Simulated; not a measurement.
# IrO: a scan of the volume

Aim, for IrO: follow the energy without spin against volume.

Program: an electronic-structure code. Level of theory: DFT r2SCAN, scalar-relativistic, plane waves, PAW. These are calculated values, not measurements.

## Step 1: The starting structure

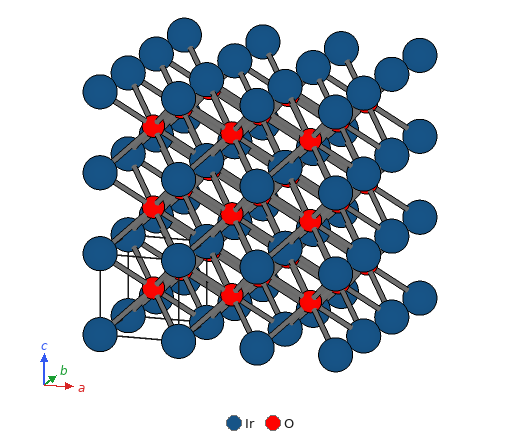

The starting structure, seen slightly off an axis (iridium blue, oxygen red). 3×3×3 cells are drawn. Atoms on the faces are drawn again on the opposite ones.

As a file:

```xyz
2
Lattice="2.7858 0.0000 0.0000 0.0000 2.7858 0.0000 0.0000 0.0000 2.7858" Properties=species:S:1:pos:R:3 pbc="T T T"
Ir    0.0000    0.0000    0.0000
O     1.3929    1.3929    1.3929
```

This cell was relaxed beforehand with the same method: volume 10.81 Å³/atom, gap on the mesh none (metal).

This is a hypothetical structure, made by putting the elements on a prototype's sites.

## Step 2: V/V0 = 0.8, start: no spin polarisation

File input.yaml:

```yaml
crystal:
  lattice:
    - [2.5861056724, 0.0, 0.0]
    - [0.0, 2.5861056724, 0.0]
    - [0.0, 0.0, 2.5861056724]
  atoms:
    - { symbol: Ir, position: [0.0, 0.0, 0.0] }
    - { symbol: O, position: [0.5, 0.5, 0.5] }
basis:
  ecutwfc: 500
kpoints:
  mp_grid: { grid: [16, 16, 16] }
hamiltonian:
  xc: r2scan
scf:
  occupations: { method: gaussian, width: 0.1 }
output:
  forces: true
  stress: true
  eigenvalues: true
```

Command:

```sh
> dft run input.yaml --threads 1 --pin off --max-ram 2560MiB --backend cpu --events-out ev --progress --plain --runs-dir out
```

The log of the run:

```text
Warning: RAYON_NUM_THREADS=1 ignored (pool sized by the plan → 1); use --threads N
Engine: dft, x86_64-unknown-linux-gnu
Pseudopotentials: kind: paw
Pseudopotential: Ir, paw, valence charge 17, recommended cutoff 500 eV (meta_gga), Ir.paw
Pseudopotential: O, paw, valence charge 6, recommended cutoff 500 eV (meta_gga), O.paw
Functional definition: r2SCAN
  parameter k0 = 0.174
  parameter k1 = 0.065
  parameter a1 = 4.9479
  exchange = r2scan_x(k0 = k0, k1 = k1, a1 = a1)
  correlation = r2scan_c
Crystal: 2 atoms, lattice volume = 17.296 Å³
Basis set: ecut = 500 eV, 461 PW (Γ), exchange–correlation on 80×80×80 points (64 copies of the dense FFT grid, shifted against one another)
Bands: 16, of which v1, the nominal top of the filled ones, is band 12 counted from 1 (11 counted from 0)
Symmetry: 48 space group operations
Space group: Pm-3m (ITA 221), of the structure as read, at distance tolerance 2.6e-5 Å
k-points: 165 of 4096
Non-local potential: Ir, projectors of the file, l = 0: 3, l = 1: 2, l = 2: 2, l = 3: 1
Non-local potential: O, projectors of the file, l = 0: 2, l = 1: 2, l = 2: 1
PAW form: soft (Blöchl's): semilocal exchange-correlation on the pseudo side does not see the compensation charge
PAW frozen core: Ir, regenerated for the run's functional (the file was generated under x = pbe(κ = 0.804, μ = 0.2195149727645171), c = pbe(β = 0.06672455060314922))
PAW frozen core: O, regenerated for the run's functional (the file was generated under x = pbe(κ = 0.804, μ = 0.2195149727645171), c = pbe(β = 0.06672455060314922))
PAW one-centre angular grid: Ir, 590 points (default); XC on 160 Gauss nodes
PAW one-centre angular grid: O, 302 points (default); XC on 160 Gauss nodes
Initial density: superposition of atomic densities (neutral atoms: chi_scale 0, normalization atom), corrected by the library's trained network
Initial wavefunctions: pseudopotential atomic-orbital guess
Functional: x = r2scan, c = r2scan; τ floored in thin density (d = 2e-4 eV/Å³)
SCF iter   1: F=—  HF=-12511.257456 eV  |F-HF|=—  |Δ(HF+E_count)|=         —  Δρ=2.88e-2  dr2=1.33e-1  dr2_τ=1.29e-1  ethr=1.77e-3  ⟨swp⟩=5.2  Hψ=13754  notcnv=0
preconditioner: auto → none  [metal: Δε(μ)=0.006 eV  Ē_g=15.707 eV  σ=0.100 eV  W_gap=0.03  n_scr=6 (ndim 8)  ℏωp=34.6 eV  f_vac=0.000  D(μ)=1.76/eV (n_scr^D=26)  sad-step TF]
SCF iter   2: F=—  HF=-12511.355960 eV  |F-HF|=—  |Δ(HF+E_count)|=   9.85e-2  Δρ=1.35e-2  dr2=1.67e-2  dr2_τ=8.41e-3  ethr=5.79e-4  ⟨swp⟩=2.0  Hψ=4609  notcnv=0  defer=67
SCF iter   3: F=—  HF=-12511.353477 eV  |F-HF|=—  |Δ(HF+E_count)|=   2.48e-3  Δρ=5.01e-3  dr2=1.57e-3  dr2_τ=4.66e-4  ethr=7.27e-5  ⟨swp⟩=2.0  Hψ=4338  notcnv=0  defer=67
SCF iter   4: F=—  HF=-12511.353970 eV  |F-HF|=—  |Δ(HF+E_count)|=   4.93e-4  Δρ=1.55e-3  dr2=1.58e-4  dr2_τ=1.91e-5  ethr=6.84e-6  ⟨swp⟩=1.9  Hψ=3705  notcnv=0  defer=67
SCF iter   5: F=—  HF=-12511.354007 eV  |F-HF|=—  |Δ(HF+E_count)|=   3.77e-5  Δρ=1.31e-4  dr2=8.93e-7  dr2_τ=2.90e-7  ethr=6.87e-7  ⟨swp⟩=2.7  Hψ=4443  notcnv=0  defer=67
SCF iter   6: F=—  HF=-12511.354000 eV  |F-HF|=—  |Δ(HF+E_count)|=   7.59e-6  Δρ=2.91e-5  dr2=1.00e-7  dr2_τ=1.03e-8  ethr=4.35e-10  ⟨swp⟩=6.9  Hψ=12456  notcnv=0
SCF iter   7: F=-12511.354000 eV  HF=-12511.354000 eV  |F-HF|=5.46e-11  |Δ(HF+E_count)|=  8.39e-10  Δρ=4.13e-6  dr2=1.79e-9  dr2_τ=1.04e-10  ethr=4.35e-10  ⟨swp⟩=4.0  Hψ=7810  notcnv=0
SCF 1 converged in 7 iterations: F = -12511.354000 eV  dr2 = 1.79e-9
SCF converged after 7 iterations
Free energy (F): -12511.354000 eV
Harris-Foulkes:  -12511.354000 eV  (|F-HF|=5.46e-11)
Internal energy: -12511.344290 eV  (E = F + TS)
E sigma→0 (E₀):  -12511.349145 eV
Entropy (-TS):   -0.009709 eV (-4.855 meV/atom)
Fermi energy:    26.305657 eV
--- Per-component energies (eV) ---
  E_band       = -10.977246
  E_kinetic    = 816.525255
  E_local      = -1115.949172  (includes V_loc(G=0)·N_el)
  E_nonlocal   = 125.609783
  E_hartree    = 428.602039
  E_xc         = -331.898404
  E_vxc        = -443.036509  (∫ρ·V_xc dr)
  E_paw        = -9411.206962  (= ΣΔE_a)
  E_vpaw       = -278.481679  (= ΣTr[D̂ρ^β])
  E_aug_tail   = 0.000963  (compensation charges beyond the density's cutoff)
  E_vtau       = 27.151238  (kinetic-family band-sum trace: ∫τ·v_τ [+ j·A + Jᵃ·Aᵃ] dr)
  E_ewald      = -3022.678958
  E_core_change = -0.348834  (= ΣΔE_core)
  E_smearing   = -0.009709  (= −TS)
  E_closure    = 0.000000  (closes the sum)
  Σ components = -12511.354000   (vs F -12511.354000, Δ=0.00e0)
--- Forces (eV/Å), atoms counted from 1 ---
  atom   1  Ir    -0.00000000     0.00000000     0.00000000
  atom   2  O      0.00000000    -0.00000000     0.00000000
  max |Σ_I F_I| component: 1.31e-29 eV/Å
--- Stress (GPa, compression-positive) ---
      104.277381      -0.000000       0.000000
        0.000000     104.277381       0.000000
        0.000000       0.000000     104.277381
  P = ⅓ Tr σ = 104.2774 GPa (1042.774 kbar)
--- Band table (eV; the first three rows and the last of 165) ---
  k-point 0: bands = ["-68.6361", "-24.7286", "-24.7286", "-24.7286", "1.5623", "18.5321", "18.5321", "20.5905", "20.5905", "20.5905", "25.0393", "25.9888", "25.9888", "25.9888", "46.1865", "46.1865"]
  k-point 1: bands = ["-68.6342", "-24.7601", "-24.7259", "-24.7259", "1.6229", "18.4235", "18.5627", "20.4952", "20.4952", "20.5148", "25.3965", "26.0031", "26.0584", "26.0584", "45.4685", "46.0175"]
  k-point 2: bands = ["-68.6288", "-24.8491", "-24.7182", "-24.7182", "1.7981", "17.9063", "18.6509", "20.2358", "20.2358", "20.7000", "26.0441", "26.2427", "26.2480", "26.2480", "44.0151", "45.4248"]
  k-point 164: bands = ["-68.4891", "-25.3103", "-25.3103", "-25.3103", "4.6949", "14.4548", "14.4548", "14.4548", "28.3419", "28.3419", "28.3419", "28.5773", "28.5773", "34.2864", "34.2864", "34.2864"]
```

Wall time 4.2 s (1 thread of Oxide Virtual Turin-like (Zen 5), shared host); peak memory 0.41 GiB.

Read-out: -6255.6746 eV/atom at zero smearing, pressure 104.28 GPa and no gap on the mesh.

## Step 3: V/V0 = 0.86, start: no spin polarisation

Changes to input.yaml since step 2:

```diff
@@ -2,5 +2,5 @@
   lattice:
-    - [2.5861056724, 0.0, 0.0]
-    - [0.0, 2.5861056724, 0.0]
-    - [0.0, 0.0, 2.5861056724]
+    - [2.6492061524, 0.0, 0.0]
+    - [0.0, 2.6492061524, 0.0]
+    - [0.0, 0.0, 2.6492061524]
   atoms:
```

Command:

```sh
> dft run input.yaml --threads 1 --pin off --max-ram 2560MiB --backend cpu --events-out ev --progress --plain --runs-dir out
```

The log of the run:

```text
[... 35 lines left out ...]
SCF 1 converged in 7 iterations: F = -12512.006668 eV  dr2 = 6.69e-10
SCF converged after 7 iterations
Free energy (F): -12512.006668 eV
Harris-Foulkes:  -12512.006668 eV  (|F-HF|=3.93e-10)
Internal energy: -12511.996586 eV  (E = F + TS)
E sigma→0 (E₀):  -12512.001627 eV
Entropy (-TS):   -0.010082 eV (-5.041 meV/atom)
Fermi energy:    23.928929 eV
--- Per-component energies (eV) ---
  E_band       = -55.397302
  E_kinetic    = 809.854406
  E_local      = -1211.100751  (includes V_loc(G=0)·N_el)
  E_nonlocal   = 124.727292
  E_hartree    = 455.864352
  E_xc         = -330.021426
  E_vxc        = -440.347743  (∫ρ·V_xc dr)
  E_paw        = -9410.289825  (= ΣΔE_a)
  E_vpaw       = -277.334995  (= ΣTr[D̂ρ^β])
  E_aug_tail   = 0.001065  (compensation charges beyond the density's cutoff)
  E_vtau       = 27.075627  (kinetic-family band-sum trace: ∫τ·v_τ [+ j·A + Jᵃ·Aᵃ] dr)
  E_ewald      = -2950.682865
  E_core_change = -0.348834  (= ΣΔE_core)
  E_smearing   = -0.010082  (= −TS)
  E_closure    = -0.000000  (closes the sum)
  Σ components = -12512.006668   (vs F -12512.006668, Δ=0.00e0)
--- Forces (eV/Å), atoms counted from 1 ---
  atom   1  Ir    -0.00000000     0.00000000     0.00000000
  atom   2  O      0.00000000    -0.00000000    -0.00000000
  max |Σ_I F_I| component: 1.37e-29 eV/Å
--- Stress (GPa, compression-positive) ---
       59.562218       0.000000       0.000000
       -0.000000      59.562218      -0.000000
        0.000000      -0.000000      59.562218
  P = ⅓ Tr σ = 59.5622 GPa (595.622 kbar)
--- Band table (eV; the first three rows and the last of 165) ---
  k-point 0: bands = ["-70.7823", "-26.9023", "-26.9023", "-26.9023", "0.1879", "16.9620", "16.9620", "18.7590", "18.7590", "18.7590", "22.3184", "23.6450", "23.6450", "23.6450", "43.4326", "43.4326"]
  k-point 1: bands = ["-70.7809", "-26.9264", "-26.9003", "-26.9003", "0.2396", "16.8403", "16.9892", "18.6673", "18.6731", "18.6731", "22.6922", "23.6574", "23.7092", "23.7092", "42.8284", "43.1291"]
  k-point 2: bands = ["-70.7770", "-26.9946", "-26.8945", "-26.8945", "0.3892", "16.2934", "17.0677", "18.4394", "18.4394", "18.8410", "23.5436", "23.6927", "23.8838", "23.8838", "41.5508", "42.3151"]
  k-point 164: bands = ["-70.6767", "-27.3598", "-27.3598", "-27.3598", "2.9107", "13.1889", "13.1889", "13.1889", "25.7703", "25.7703", "25.7703", "25.9221", "25.9221", "31.6407", "31.6407", "31.6407"]
```

It took 3.2 s on 1 thread of Oxide Virtual Turin-like (Zen 5), shared host; peak memory 0.41 GiB.

This run gives -6256.0008 eV/atom at zero smearing, pressure 59.56 GPa and no gap on the mesh.

## Step 4: V/V0 = 0.92, start: no spin polarisation

Changes to input.yaml since step 3:

```diff
@@ -2,5 +2,5 @@
   lattice:
-    - [2.6492061524, 0.0, 0.0]
-    - [0.0, 2.6492061524, 0.0]
-    - [0.0, 0.0, 2.6492061524]
+    - [2.7094358964, 0.0, 0.0]
+    - [0.0, 2.7094358964, 0.0]
+    - [0.0, 0.0, 2.7094358964]
   atoms:
```

Command:

```sh
> dft run input.yaml --threads 1 --pin off --max-ram 2560MiB --backend cpu --events-out ev --progress --plain --runs-dir out
```

The log of the run:

```text
[... 35 lines left out ...]
SCF 1 converged in 7 iterations: F = -12512.354060 eV  dr2 = 1.15e-9
SCF converged after 7 iterations
Free energy (F): -12512.354060 eV
Harris-Foulkes:  -12512.354060 eV  (|F-HF|=1.44e-9)
Internal energy: -12512.343430 eV  (E = F + TS)
E sigma→0 (E₀):  -12512.348745 eV
Entropy (-TS):   -0.010630 eV (-5.315 meV/atom)
Fermi energy:    21.855584 eV
--- Per-component energies (eV) ---
  E_band       = -94.372811
  E_kinetic    = 804.425648
  E_local      = -1299.472854  (includes V_loc(G=0)·N_el)
  E_nonlocal   = 124.107080
  E_hartree    = 482.003517
  E_xc         = -328.374158
  E_vxc        = -437.996123  (∫ρ·V_xc dr)
  E_paw        = -9409.594483  (= ΣΔE_a)
  E_vpaw       = -276.462064  (= ΣTr[D̂ρ^β])
  E_aug_tail   = 0.000946  (compensation charges beyond the density's cutoff)
  E_vtau       = 27.018516  (kinetic-family band-sum trace: ∫τ·v_τ [+ j·A + Jᵃ·Aᵃ] dr)
  E_ewald      = -2885.090291
  E_core_change = -0.348834  (= ΣΔE_core)
  E_smearing   = -0.010630  (= −TS)
  E_closure    = 0.000000  (closes the sum)
  Σ components = -12512.354060   (vs F -12512.354060, Δ=0.00e0)
--- Forces (eV/Å), atoms counted from 1 ---
  atom   1  Ir    -0.00000000    -0.00000000     0.00000000
  atom   2  O      0.00000000    -0.00000000     0.00000000
  max |Σ_I F_I| component: 1.28e-29 eV/Å
--- Stress (GPa, compression-positive) ---
       28.083150      -0.000000       0.000000
        0.000000      28.083150       0.000000
        0.000000       0.000000      28.083150
  P = ⅓ Tr σ = 28.0831 GPa (280.831 kbar)
--- Band table (eV; the first three rows and the last of 165) ---
  k-point 0: bands = ["-72.6692", "-28.8080", "-28.8080", "-28.8080", "-1.0257", "15.5721", "15.5721", "17.1586", "17.1586", "17.1586", "19.9919", "21.5941", "21.5941", "21.5941", "40.9839", "40.9839"]
  k-point 1: bands = ["-72.6682", "-28.8267", "-28.8065", "-28.8065", "-0.9813", "15.4409", "15.5964", "17.0467", "17.0804", "17.0804", "20.3850", "21.6048", "21.6537", "21.6537", "40.4741", "40.5230"]
  k-point 2: bands = ["-72.6654", "-28.8797", "-28.8020", "-28.8020", "-0.8528", "14.8734", "15.6664", "16.8679", "16.8679", "17.2079", "21.2390", "21.6355", "21.8156", "21.8156", "39.3524", "39.5374"]
  k-point 164: bands = ["-72.5922", "-29.1713", "-29.1713", "-29.1713", "1.3441", "12.0711", "12.0711", "12.0711", "23.5286", "23.5286", "23.5286", "23.6113", "23.6113", "29.3554", "29.3554", "29.3554"]
```

Wall time 5.5 s (1 thread of Oxide Virtual Turin-like (Zen 5), shared host); peak memory 0.41 GiB.

Result: -6256.1744 eV/atom at zero smearing, pressure 28.08 GPa and no gap on the mesh.

## Step 5: V/V0 = 0.96, start: no spin polarisation

Changes to input.yaml since step 4:

```diff
@@ -2,5 +2,5 @@
   lattice:
-    - [2.7094358964, 0.0, 0.0]
-    - [0.0, 2.7094358964, 0.0]
-    - [0.0, 0.0, 2.7094358964]
+    - [2.7481473536, 0.0, 0.0]
+    - [0.0, 2.7481473536, 0.0]
+    - [0.0, 0.0, 2.7481473536]
   atoms:
```

Command:

```sh
> dft run input.yaml --threads 1 --pin off --max-ram 2560MiB --backend cpu --events-out ev --progress --plain --runs-dir out
```

The log of the run:

```text
Warning: RAYON_NUM_THREADS=1 ignored (pool sized by the plan → 1); use --threads N
[... 10 set-up lines as earlier in the session ...]
Crystal: 2 atoms, lattice volume = 20.755 Å³
Basis set: ecut = 500 eV, 515 PW (Γ), exchange–correlation on 96×96×96 points (64 copies of the dense FFT grid, shifted against one another)
Bands: 16, of which v1, the nominal top of the filled ones, is band 12 counted from 1 (11 counted from 0)
[... 1 set-up line as earlier in the session ...]
Space group: Pm-3m (ITA 221), of the structure as read, at distance tolerance 2.7e-5 Å
k-points: 165 of 4096
[... 10 set-up lines as earlier in the session ...]
SCF iter   1: F=—  HF=-12512.404424 eV  |F-HF|=—  |Δ(HF+E_count)|=         —  Δρ=2.19e-2  dr2=8.40e-2  dr2_τ=5.72e-2  ethr=1.77e-3  ⟨swp⟩=4.9  Hψ=12467  notcnv=0
preconditioner: auto → none  [metal: Δε(μ)=0.031 eV  Ē_g=13.485 eV  σ=0.100 eV  W_gap=0.17  n_scr=6 (ndim 8)  ℏωp=31.6 eV  f_vac=0.000  D(μ)=2.05/eV (n_scr^D=26)  sad-step TF]
SCF iter   2: F=—  HF=-12512.463485 eV  |F-HF|=—  |Δ(HF+E_count)|=   5.91e-2  Δρ=1.15e-2  dr2=2.05e-2  dr2_τ=6.61e-3  ethr=3.65e-4  ⟨swp⟩=2.0  Hψ=4614  notcnv=0  defer=55
SCF iter   3: F=—  HF=-12512.461168 eV  |F-HF|=—  |Δ(HF+E_count)|=   2.32e-3  Δρ=5.05e-3  dr2=2.38e-3  dr2_τ=5.66e-4  ethr=8.91e-5  ⟨swp⟩=2.0  Hψ=4278  notcnv=0  defer=55
SCF iter   4: F=—  HF=-12512.461731 eV  |F-HF|=—  |Δ(HF+E_count)|=   5.63e-4  Δρ=1.85e-3  dr2=4.01e-4  dr2_τ=3.93e-5  ethr=1.04e-5  ⟨swp⟩=1.0  Hψ=2595  notcnv=0  defer=55
SCF iter   5: F=—  HF=-12512.461762 eV  |F-HF|=—  |Δ(HF+E_count)|=   3.14e-5  Δρ=1.97e-4  dr2=3.32e-6  dr2_τ=9.65e-7  ethr=1.74e-6  ⟨swp⟩=2.2  Hψ=3686  notcnv=0  defer=55
SCF iter   6: F=—  HF=-12512.461762 eV  |F-HF|=—  |Δ(HF+E_count)|=   2.26e-7  Δρ=6.77e-5  dr2=8.20e-7  dr2_τ=6.61e-8  ethr=1.44e-8  ⟨swp⟩=2.6  Hψ=4574  notcnv=0  defer=55
SCF iter   7: F=-12512.461762 eV  HF=-12512.461762 eV  |F-HF|=2.21e-8  |Δ(HF+E_count)|=   4.34e-8  Δρ=1.69e-5  dr2=4.92e-8  dr2_τ=1.44e-9  ethr=4.35e-10  ⟨swp⟩=3.7  Hψ=10247  notcnv=0
SCF 1 converged in 7 iterations: F = -12512.461762 eV  dr2 = 4.92e-8
SCF converged after 7 iterations
Free energy (F): -12512.461762 eV
Harris-Foulkes:  -12512.461762 eV  (|F-HF|=2.21e-8)
Internal energy: -12512.450621 eV  (E = F + TS)
E sigma→0 (E₀):  -12512.456191 eV
Entropy (-TS):   -0.011141 eV (-5.570 meV/atom)
Fermi energy:    20.613894 eV
--- Per-component energies (eV) ---
  E_band       = -117.802112
  E_kinetic    = 801.370186
  E_local      = -1355.056070  (includes V_loc(G=0)·N_el)
  E_nonlocal   = 123.805309
  E_hartree    = 498.843060
  E_xc         = -327.388333
  E_vxc        = -436.593826  (∫ρ·V_xc dr)
  E_paw        = -9409.226869  (= ΣΔE_a)
  E_vpaw       = -275.998821  (= ΣTr[D̂ρ^β])
  E_aug_tail   = 0.000734  (compensation charges beyond the density's cutoff)
  E_vtau       = 26.989441  (kinetic-family band-sum trace: ∫τ·v_τ [+ j·A + Jᵃ·Aᵃ] dr)
  E_ewald      = -2844.449803
  E_core_change = -0.348834  (= ΣΔE_core)
  E_smearing   = -0.011141  (= −TS)
  E_closure    = 0.000000  (closes the sum)
  Σ components = -12512.461762   (vs F -12512.461762, Δ=0.00e0)
--- Forces (eV/Å), atoms counted from 1 ---
  atom   1  Ir    -0.00000000    -0.00000000    -0.00000000
  atom   2  O      0.00000000    -0.00000000    -0.00000000
  max |Σ_I F_I| component: 1.27e-29 eV/Å
--- Stress (GPa, compression-positive) ---
       12.423201       0.000000       0.000000
       -0.000000      12.423201       0.000000
        0.000000       0.000000      12.423201
  P = ⅓ Tr σ = 12.4232 GPa (124.232 kbar)
--- Band table (eV; the first three rows and the last of 165) ---
  k-point 0: bands = ["-73.8042", "-29.9524", "-29.9524", "-29.9524", "-1.7608", "14.7305", "14.7305", "16.1990", "16.1990", "16.1990", "18.6223", "20.3639", "20.3639", "20.3639", "39.4962", "39.4962"]
  k-point 1: bands = ["-73.8034", "-29.9682", "-29.9510", "-29.9510", "-1.7206", "14.5946", "14.7531", "16.0715", "16.1252", "16.1252", "19.0296", "20.3737", "20.4208", "20.4208", "38.9207", "39.0403"]
  k-point 2: bands = ["-73.8011", "-30.0134", "-29.9473", "-29.9473", "-1.6044", "14.0170", "14.8182", "15.9248", "15.9248", "16.2249", "19.8834", "20.4017", "20.5752", "20.5752", "37.8492", "38.0125"]
  k-point 164: bands = ["-73.7414", "-30.2656", "-30.2656", "-30.2656", "0.4010", "11.3954", "11.3954", "11.3954", "22.1876", "22.1876", "22.1876", "22.2310", "22.2310", "27.9973", "27.9973", "27.9973"]
```

It took 4.3 s on 1 thread of Oxide Virtual Turin-like (Zen 5), shared host; peak memory 0.45 GiB.

This run gives -6256.2281 eV/atom at zero smearing, pressure 12.42 GPa and no gap on the mesh.

## Step 6: V/V0 = 1, start: no spin polarisation

Changes to input.yaml since step 5:

```diff
@@ -2,5 +2,5 @@
   lattice:
-    - [2.7481473536, 0.0, 0.0]
-    - [0.0, 2.7481473536, 0.0]
-    - [0.0, 0.0, 2.7481473536]
+    - [2.7857978864, 0.0, 0.0]
+    - [0.0, 2.7857978864, 0.0]
+    - [0.0, 0.0, 2.7857978864]
   atoms:
```

Command:

```sh
> dft run input.yaml --threads 1 --pin off --max-ram 2560MiB --backend cpu --events-out ev --progress --plain --runs-dir out
```

The log of the run:

```text
[... 35 lines left out ...]
SCF 1 converged in 7 iterations: F = -12512.493975 eV  dr2 = 9.30e-9
SCF converged after 7 iterations
Free energy (F): -12512.493975 eV
Harris-Foulkes:  -12512.493975 eV  (|F-HF|=3.49e-9)
Internal energy: -12512.482250 eV  (E = F + TS)
E sigma→0 (E₀):  -12512.488113 eV
Entropy (-TS):   -0.011725 eV (-5.863 meV/atom)
Fermi energy:    19.469464 eV
--- Per-component energies (eV) ---
  E_band       = -139.446483
  E_kinetic    = 798.691270
  E_local      = -1408.224991  (includes V_loc(G=0)·N_el)
  E_nonlocal   = 123.572844
  E_hartree    = 515.235354
  E_xc         = -326.482285
  E_vxc        = -435.309238  (∫ρ·V_xc dr)
  E_paw        = -9408.920024  (= ΣΔE_a)
  E_vpaw       = -275.611544  (= ΣTr[D̂ρ^β])
  E_aug_tail   = 0.000996  (compensation charges beyond the density's cutoff)
  E_vtau       = 26.966650  (kinetic-family band-sum trace: ∫τ·v_τ [+ j·A + Jᵃ·Aᵃ] dr)
  E_ewald      = -2806.006580
  E_core_change = -0.348834  (= ΣΔE_core)
  E_smearing   = -0.011725  (= −TS)
  E_closure    = -0.000000  (closes the sum)
  Σ components = -12512.493975   (vs F -12512.493975, Δ=0.00e0)
--- Forces (eV/Å), atoms counted from 1 ---
  atom   1  Ir    -0.00000000    -0.00000000     0.00000000
  atom   2  O      0.00000000    -0.00000000     0.00000000
  max |Σ_I F_I| component: 1.24e-29 eV/Å
--- Stress (GPa, compression-positive) ---
        0.000592      -0.000000      -0.000000
       -0.000000       0.000592       0.000000
        0.000000       0.000000       0.000592
  P = ⅓ Tr σ = 0.0006 GPa (0.006 kbar)
--- Band table (eV; the first three rows and the last of 165) ---
  k-point 0: bands = ["-74.8527", "-31.0084", "-31.0084", "-31.0084", "-2.4447", "13.9486", "13.9486", "15.3140", "15.3140", "15.3140", "17.3771", "19.2292", "19.2292", "19.2292", "38.1104", "38.1104"]
  k-point 1: bands = ["-74.8520", "-31.0221", "-31.0073", "-31.0073", "-2.4083", "13.8090", "13.9697", "15.1691", "15.2441", "15.2441", "17.7999", "19.2382", "19.2836", "19.2836", "37.4162", "37.7020"]
  k-point 2: bands = ["-74.8501", "-31.0607", "-31.0042", "-31.0042", "-2.3028", "13.2237", "14.0304", "15.0543", "15.0543", "15.3158", "18.6518", "19.2638", "19.4313", "19.4313", "36.2790", "36.7606"]
  k-point 164: bands = ["-74.8010", "-31.2795", "-31.2795", "-31.2795", "-0.4707", "10.7684", "10.7684", "10.7684", "20.9535", "20.9535", "20.9535", "20.9616", "20.9616", "26.7527", "26.7527", "26.7527"]
```

It took 5.9 s on 1 thread of Oxide Virtual Turin-like (Zen 5), shared host; peak memory 0.45 GiB.

Result: -6256.2441 eV/atom at zero smearing, pressure 0.00 GPa and no gap on the mesh.

(Part 1 of 2 ends here.)
